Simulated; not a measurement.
**F2Si (SMILES F[Si]F): SC-NEVPT2(8,6)/DZP (Dunning-Hay) (sfX2C)**

We compute a geometry optimisation of F2Si. 

The calculation is run with an electronic-structure code.

## 1. Starting point

F2Si has 3 atoms, charge 0, and is taken as a singlet. As SMILES, `F[Si]F`. The coordinates come from a PBE0-D4/def2-TZVP relaxation. The run starts from this shape.

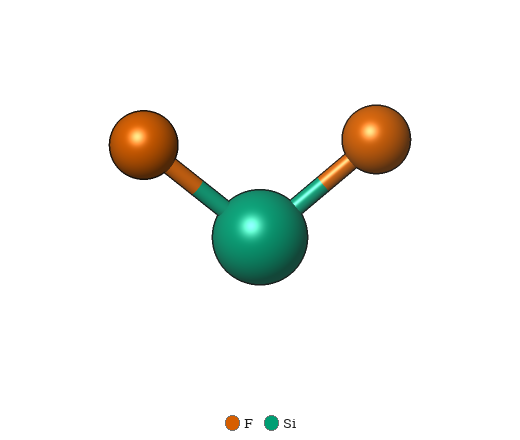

Viewed from a chosen angle; fluorine orange, silicon teal.

## 2. A geometry optimisation at SC-NEVPT2(8,6)/DZP (Dunning-Hay) (sfX2C)

The input, job.yaml:

```yaml
crystal:
  periodic: [false, false, false]
  atoms:
    - symbol: F
      position_ang: [0.166300, 1.246800, 0.229400]
    - symbol: Si
      position_ang: [-0.594900, -0.046400, -0.330100]
    - symbol: F
      position_ang: [0.428600, -1.200400, 0.100700]
basis:
  gaussian: {orbitals: DZP__Dunning-Hay_.json}
hamiltonian: {pseudopotentials: {relativity: scalar}}
correlation:
  method: sc_nevpt2
  active_space: {window: {electrons: 8, orbitals: 6}, fixed_orbitals: true}
  electrons: outside_noble_gas
relax: {}
```

The basis set DZP (Dunning-Hay) is read from a file made from the Basis Set Exchange's data (not shown).

Run with:

```bash
dft run job.yaml --threads 1 --pin off --max-ram 2610MiB --events-out events.jsonl --progress --plain --runs-dir runs
```

What it wrote:

```text
Warning: RAYON_NUM_THREADS=1 ignored (pool sized by the plan → 1); use --threads N
The last accepted step is kept in runs//last_step.txt (removed where the run ends without a failure and the disk answers)
Functional definition: HF
  name "HF"
  exchange = exact_x
  correlation = 0
these checks for a lower state are left out or cut short: cluster_reference
526 factors; integrals over basis functions are off by at most 1.2e-4 eV
mean field evaluation 1: about -13295.4782 eV, gradient 3.4e1 eV
mean field evaluation 2: about -13295.4788 eV, gradient 3.4e1 eV
mean field evaluation 4: about -13297.6219 eV, gradient 1.5e0 eV
mean field evaluation 8: about -13297.6368 eV, gradient 7.2e-5 eV
mean field -13297.63683524 eV, -488.6791402329 hartree, gradient 6.0e-7 eV, S^2 0.000000; 0 other end points of the search recorded, 0 dependent functions left out
reference -13297.63683524 eV, -488.6791402329 hartree; 16, 16 occupied and 37, 37 virtual orbitals, 526 factors
state -13297.99528435 eV, -488.6923129950 hartree
state -13297.99528435 eV, -488.6923129950 hartree; corrected -13308.75831389 eV, -489.0878470351 hartree
the calculation of the forces begins
relax step   1: F+E_penalty+E_count = -13308.75831389 eV  Δ(F+E_penalty+E_count) = +0.000e0 eV  max|allowed force component| = 6.270e-1 eV/Å  Δτ_max = 0.0000 Å  (41 SCF iters, accepted)
these checks for a lower state are left out or cut short: starts, cluster_reference, orbital_swaps, neighbouring_geometries, increment
526 factors; integrals over basis functions are off by at most 1.2e-4 eV
mean field evaluation 16: about -13297.6283 eV, gradient 4.0e-4 eV
mean field -13297.62859065 eV, -488.6788372501 hartree, gradient 1.8e-6 eV, S^2 0.000000; 0 other end points of the search recorded, 0 dependent functions left out
reference -13297.62859065 eV, -488.6788372501 hartree; 16, 16 occupied and 37, 37 virtual orbitals, 526 factors
state -13297.98670050 eV, -488.6919975442 hartree
state -13297.98670050 eV, -488.6919975442 hartree; corrected -13308.76390428 eV, -489.0880524780 hartree
the calculation of the forces begins
relax step   2: F+E_penalty+E_count = -13308.76390428 eV  Δ(F+E_penalty+E_count) = -5.590e-3 eV  max|allowed force component| = 3.808e-1 eV/Å  Δτ_max = 0.0044 Å  (38 SCF iters, accepted)
these checks for a lower state are left out or cut short: starts, cluster_reference, orbital_swaps, neighbouring_geometries, increment
526 factors; integrals over basis functions are off by at most 1.2e-4 eV
mean field evaluation 32: about -13297.6115 eV, gradient 1.8e-6 eV
mean field -13297.61148822 eV, -488.6782087474 hartree, gradient 1.8e-6 eV, S^2 0.000000; 0 other end points of the search recorded, 0 dependent functions left out
reference -13297.61148822 eV, -488.6782087474 hartree; 16, 16 occupied and 37, 37 virtual orbitals, 526 factors
state -13297.96900230 eV, -488.6913471475 hartree
state -13297.96900230 eV, -488.6913471475 hartree; corrected -13308.76715484 eV, -489.0881719341 hartree
the calculation of the forces begins
relax step   3: F+E_penalty+E_count = -13308.76715484 eV  Δ(F+E_penalty+E_count) = -3.251e-3 eV  max|allowed force component| = 1.728e-2 eV/Å  Δτ_max = 0.0061 Å  (38 SCF iters, accepted)
these checks for a lower state are left out or cut short: starts, cluster_reference, orbital_swaps, neighbouring_geometries, increment
526 factors; integrals over basis functions are off by at most 1.2e-4 eV
mean field -13297.61105128 eV, -488.6781926900 hartree, gradient 2.1e-6 eV, S^2 0.000000; 0 other end points of the search recorded, 0 dependent functions left out
reference -13297.61105128 eV, -488.6781926900 hartree; 16, 16 occupied and 37, 37 virtual orbitals, 526 factors
state -13297.96852762 eV, -488.6913297031 hartree
state -13297.96852762 eV, -488.6913297031 hartree; corrected -13308.76716332 eV, -489.0881722457 hartree
the calculation of the forces begins
relax step   4: F+E_penalty+E_count = -13308.76716332 eV  Δ(F+E_penalty+E_count) = -8.479e-6 eV  max|allowed force component| = 1.085e-3 eV/Å  Δτ_max = 0.0006 Å  (29 SCF iters, accepted)
these checks for a lower state are left out or cut short: cluster_reference
526 factors; integrals over basis functions are off by at most 1.2e-4 eV
mean field -13297.61105128 eV, -488.6781926900 hartree, gradient 2.1e-6 eV, S^2 0.000000; 1 other end points of the search recorded, 0 dependent functions left out
reference -13297.61105128 eV, -488.6781926900 hartree; 16, 16 occupied and 37, 37 virtual orbitals, 526 factors
state -13297.96852762 eV, -488.6913297031 hartree
state -13297.96852762 eV, -488.6913297031 hartree; corrected -13308.76716332 eV, -489.0881722457 hartree
the calculation of the forces begins
Total energy: -13308.76716332 eV, -489.0881722457 hartree
Relativity: scalar
Atom 0 at     0.169511     1.256207     0.232199 Å, force     0.000523    -0.001021     0.000172 eV/Å
Atom 1 at    -0.603269    -0.047053    -0.334744 Å, force    -0.000821    -0.000064    -0.000455 eV/Å
Atom 2 at     0.433758    -1.209155     0.102544 Å, force     0.000298     0.001085     0.000283 eV/Å
Dipole moment:    -0.267589    -0.020872    -0.148481 e Å
Checks for a lower state left out: cluster_reference
```

Run time: 5.1 s. Hardware: 1 thread of Intel Xeon Platinum 8375C at 2.90GHz (Ice Lake), shared host; peak memory 0.14 GiB.

Step by step:

```
step  energy from the first frame kept (eV)  largest force (eV/Å)
   1                                 0.0000                0.7187
   2                                -0.0056                0.4366
   3                                -0.0088                0.0198
   4                                -0.0088                0.0012
```

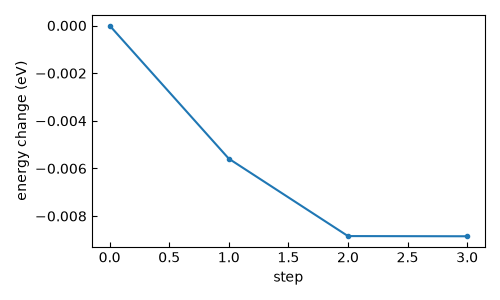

Energy along the run.

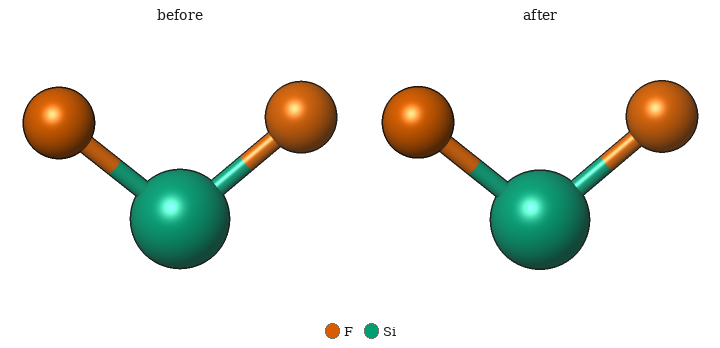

Before and after, at one scale.

After the run. Bond lengths: F1–Si2 1.618 Å, Si2–F3 1.618 Å. Angles: F1–Si2–F3 100.2°.

## 3. Outcome

Level: SC-NEVPT2(8,6)/DZP (Dunning-Hay) (sfX2C).

| quantity | value |
| --- | --- |
| total energy at the end | -489.08817 Eh |
| dipole moment (correlated density) | 1.47 D |

In words: At the final geometry: Bond lengths: F1–Si2 1.618 Å, Si2–F3 1.618 Å. Angles: F1–Si2–F3 100.2°. The optimisation took 3 steps and changed the energy by -0.009 eV. Mulliken charges run from -0.49 on F1 to +0.98 on Si2.
